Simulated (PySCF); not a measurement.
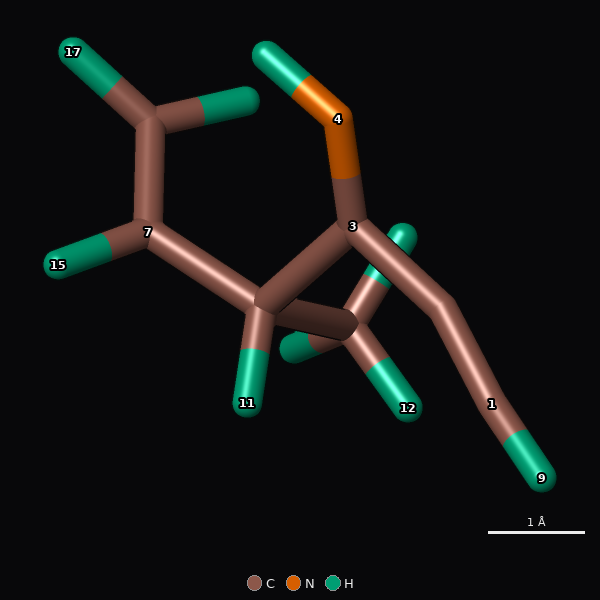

Figure 1. The structure (stick view, seen at a tilt; atoms are numbered from 1 in the order of the input). Bond lengths as drawn: C–C 1.21 to 1.62 Å, C–H 1.05 to 1.13 Å, C–N 1.23 Å and H–N 1.03 Å.

NMR shielding calculation, with input and output: C$_{7}$H$_{9}$N

C$_{7}$H$_{9}$N, computed with GIAO PBE0/pcSseg-1 NMR shielding, non-relativistic, gas phase (PySCF 2.14.0).

The geometry comes from this level: GFN2-xTB, MD frame at 625 fs, 300 K. It belongs to a series of runs on one base structure; here: MD frame at 625 fs, 300 K. Figures and captions count atoms from 1; the log counts them from 0 in places.

### The input
```
{"job": {"kind": "nmr", "xc": "PBE0", "basis": "pcSseg-1", "pop": false}, "charge": 0, "multiplicity": 1}
C     -2.475700     2.693000     1.244300
C     -2.204100     1.524200     1.095900
C     -1.487900     0.340500     0.980700
N     -1.821000    -0.651300     1.636300
C     -0.118300     0.674100     0.314400
C     -0.554500     0.814600    -1.238500
C      0.792700    -0.446600     0.510500
C      0.579100    -1.665700    -0.006700
H     -2.824800     3.667400     1.437200
H     -1.288000    -1.523900     1.722600
H      0.244700     1.662800     0.591100
H     -0.905000     1.832500    -1.306700
H      0.278600     0.674700    -1.969300
H     -1.337500     0.074800    -1.375100
H      1.630200    -0.258500     1.240300
H     -0.292500    -1.701500    -0.659400
H      1.076400    -2.567500     0.368400
```

The first line tells a small driver script what to run in PySCF; the rest is the geometry in Å.

Run on 1 CPU thread, shared host.

Launched with:
```bash
OMP_NUM_THREADS=1 python <driver script> task.json out
```

### The program's output
```
coarse grid: 14248 points
cycle   1  E = -326.2056920263  dE =  1.082e+00  |g| = 5.073e-01  |ddm| = 3.812e+00
cycle   2  E = -326.1742196979  dE =  3.147e-02  |g| = 6.516e-01  |ddm| = 1.423e+00
cycle   3  E = -326.2639286588  dE = -8.971e-02  |g| = 1.638e-01  |ddm| = 7.827e-01
cycle   4  E = -326.2702068258  dE = -6.278e-03  |g| = 3.903e-02  |ddm| = 1.928e-01
cycle   5  E = -326.2705329776  dE = -3.262e-04  |g| = 1.537e-02  |ddm| = 5.830e-02
cycle   6  E = -326.2705808681  dE = -4.789e-05  |g| = 6.512e-03  |ddm| = 1.793e-02
cycle   7  E = -326.2705904316  dE = -9.564e-06  |g| = 1.876e-03  |ddm| = 6.203e-03
final grid: 137800 points
cycle   8  E = -326.3201908955  dE = -4.345e-05  |g| = 8.686e-03  |ddm| = 5.936e-02
cycle   9  E = -326.3201703515  dE =  2.054e-05  |g| = 1.243e-02  |ddm| = 1.991e-02
cycle  10  E = -326.3202076232  dE = -3.727e-05  |g| = 3.730e-03  |ddm| = 1.220e-02
cycle  11  E = -326.3202110469  dE = -3.424e-06  |g| = 4.135e-04  |ddm| = 2.712e-03
cycle  12  E = -326.3202110811  dE = -3.425e-08  |g| = 1.836e-04  |ddm| = 6.774e-04
cycle  13  E = -326.3202110885  dE = -7.408e-09  |g| = 6.422e-05  |ddm| = 1.929e-04
cycle  14  E = -326.3202110896  dE = -1.027e-09  |g| = 1.506e-05  |ddm| = 7.972e-05
cycle  15  E = -326.3202110896  dE = -5.161e-11  |g| = 5.595e-06  |ddm| = 2.096e-05
```

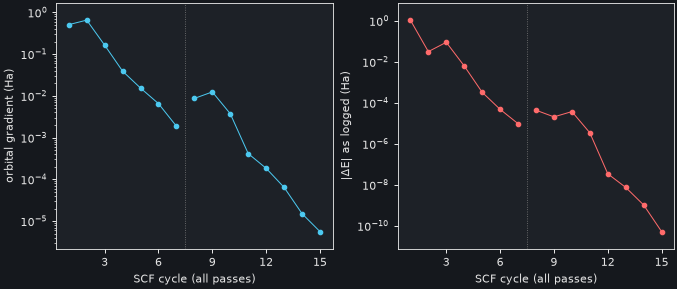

Figure 2. Convergence of the self-consistent field: orbital gradient and size of the energy change against the SCF cycle. The dotted line marks the change from a coarse to the final integration grid. The first 7 cycles use a coarse grid, the final grid takes over at cycle 8, and the field converges after 15 cycles in all.

```
converged SCF energy = -326.3202110896

GIAO shielding tensors (ppm)
atom      isotropic    diamagn.    paramagn.     s11        s22        s33       span
  0 C       94.887     258.082    -163.195     36.620     47.869    200.174    163.554
  1 C       96.027     260.132    -164.105    -15.060      5.971    297.170    312.230
  2 C       31.736     252.055    -220.319    -79.291     47.757    126.743    206.034
  3 N      -89.231     316.585    -405.816   -486.802    -80.255    299.365    786.167
  4 C      130.053     251.882    -121.829    104.759    124.113    161.287     56.528
  5 C      157.336     249.765     -92.429    131.165    161.402    179.442     48.277
  6 C       33.606     255.580    -221.975    -90.820     34.664    156.974    247.794
  7 C       59.341     258.609    -199.268    -65.774     75.153    168.643    234.417
  8 H       28.781      32.377      -3.597     24.742     25.323     36.276     11.535
  9 H       18.230      32.562     -14.331      5.902     21.029     27.760     21.858
 10 H       28.066      34.445      -6.379     24.079     28.279     31.840      7.762
 11 H       29.233      31.487      -2.254     24.592     29.186     33.921      9.328
 12 H       29.740      30.408      -0.667     25.882     27.675     35.665      9.783
 13 H       30.063      31.119      -1.056     27.494     28.824     33.871      6.377
 14 H       24.748      31.208      -6.460     22.499     25.529     26.215      3.717
 15 H       26.439      33.560      -7.121     21.497     25.393     32.427     10.930
 16 H       25.053      30.205      -5.152     21.896     25.416     27.847      5.951
```

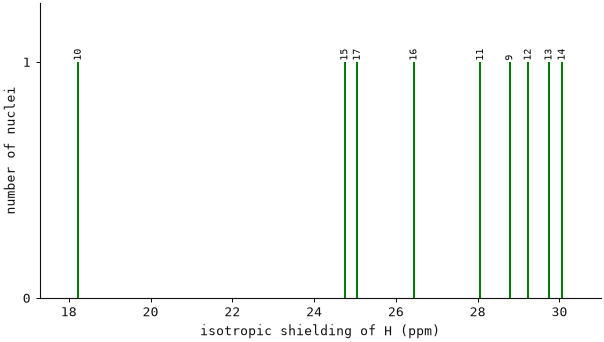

Figure 3. Isotropic shieldings of the hydrogen nuclei in this fixed geometry, labelled by atom number; shielding grows to the right, so chemical shift grows to the left. The least shielded is H10 (18.2 ppm), the most shielded H14 (30.1 ppm).

### Results in brief

| quantity | value |
| --- | --- |
| outcome | converged |
| total energy | −326.320211 hartree |
| HOMO | −7.29 eV |
| LUMO | −1.11 eV |
| dipole moment | 1.89 D |
| isotropic shielding, C | 31.7 to 157.3 ppm |
| isotropic shielding, N | −89.2 ppm |
| isotropic shielding, H | 18.2 to 30.1 ppm |
| wall time | 65 s |
| peak memory | 0.86 GiB |

Hardware: one thread of Intel Xeon at 2.5 GHz. The machine was shared with other jobs.
